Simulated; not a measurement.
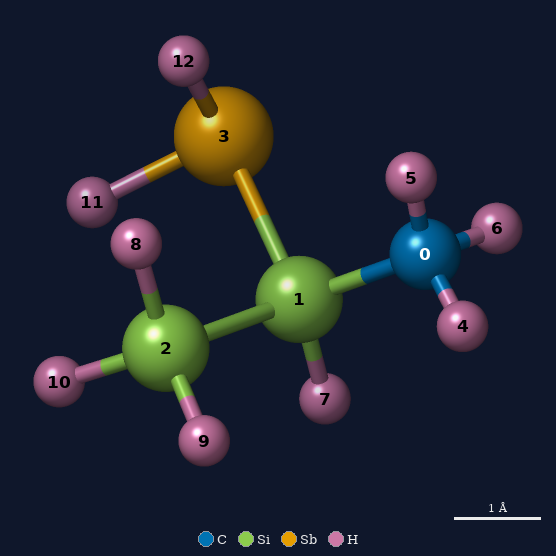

The picture shows the input geometry. Atoms are numbered from 0, in the order of the input.

The calculation was set up as follows.

```yaml
crystal:
  periodic: [false, false, false]
  atoms:
    - {symbol: C, position_ang: [-0.958500, 1.467100, -0.654200]}
    - {symbol: Si, position_ang: [-0.617900, -0.283300, -0.328900]}
    - {symbol: Si, position_ang: [1.551400, -0.606000, -0.546200]}
    - {symbol: Sb, position_ang: [-1.244000, -0.849600, 2.014800]}
    - {symbol: H, position_ang: [-0.688900, 1.764400, -1.714800]}
    - {symbol: H, position_ang: [-0.464600, 2.167400, 0.058800]}
    - {symbol: H, position_ang: [-2.072100, 1.678600, -0.556500]}
    - {symbol: H, position_ang: [-1.293000, -1.116100, -1.293600]}
    - {symbol: H, position_ang: [2.295300, 0.265200, 0.473900]}
    - {symbol: H, position_ang: [2.006200, -0.262700, -1.875400]}
    - {symbol: H, position_ang: [1.883400, -2.018000, -0.236100]}
    - {symbol: H, position_ang: [-0.348300, -2.333600, 1.999000]}
    - {symbol: H, position_ang: [-0.028400, 0.091900, 2.674100]}
basis:
  gaussian: {orbitals: def2-SVP}
hamiltonian: {xc: pbe, dispersion: d4}
relax: {f_tol: 0.03, max_steps: 200}
```

It was started with:

```sh
dft run in.yaml --threads 4 --pin off --events-out ev --progress --plain --max-ram 10444MiB
```

What the program printed (its end):

```
mean field -23460.48439006 eV, -862.1568992473 hartree, gradient 1.8e-5 eV, S^2 0.000000; 1 other end points of the search recorded, 0 dependent functions left out
the calculation of the forces begins
reference -23460.48443361 eV, -862.1569008477 hartree; 33, 33 occupied and 88, 88 virtual orbitals, 1388 factors
Total energy: -23460.83260420 eV, -862.1696958809 hartree
Atom 0 at    -1.058957     1.560095    -0.677971 Å, force     0.006276    -0.005588     0.005442 eV/Å
Atom 1 at    -0.616411    -0.256147    -0.329523 Å, force    -0.006953    -0.007815     0.009444 eV/Å
Atom 2 at     1.688848    -0.643199    -0.558573 Å, force    -0.005760    -0.002271     0.001353 eV/Å
Atom 3 at    -1.372936    -0.887652     2.092975 Å, force    -0.010095     0.010794    -0.006923 eV/Å
Atom 4 at    -0.780186     1.835759    -1.715368 Å, force    -0.004030    -0.001182    -0.004560 eV/Å
Atom 5 at    -0.515856     2.232805     0.015677 Å, force    -0.001062     0.005033     0.004000 eV/Å
Atom 6 at    -2.146674     1.733831    -0.552162 Å, force    -0.000925     0.002521    -0.002448 eV/Å
Atom 7 at    -1.378079    -1.154131    -1.275971 Å, force     0.005864    -0.000582     0.000456 eV/Å
Atom 8 at     2.430474     0.213657     0.435534 Å, force     0.001832    -0.000584    -0.002701 eV/Å
Atom 9 at     2.197840    -0.307635    -1.939443 Å, force     0.002320    -0.000377     0.001636 eV/Å
Atom 10 at     2.003101    -2.087779    -0.271283 Å, force     0.001842     0.001580    -0.002595 eV/Å
Atom 11 at    -0.381052    -2.310075     2.057100 Å, force     0.006351    -0.001882    -0.007441 eV/Å
Atom 12 at    -0.049511     0.035770     2.733907 Å, force     0.004341     0.000351     0.004336 eV/Å
Dipole moment:    -0.127289     0.171774    -0.060745 e Å
```

Time and hardware: a run of the calculation behind this (13 atoms in its input) took 14 s on 4 threads of Arm Neoverse N1. The host was shared with other jobs. The program was a development build.
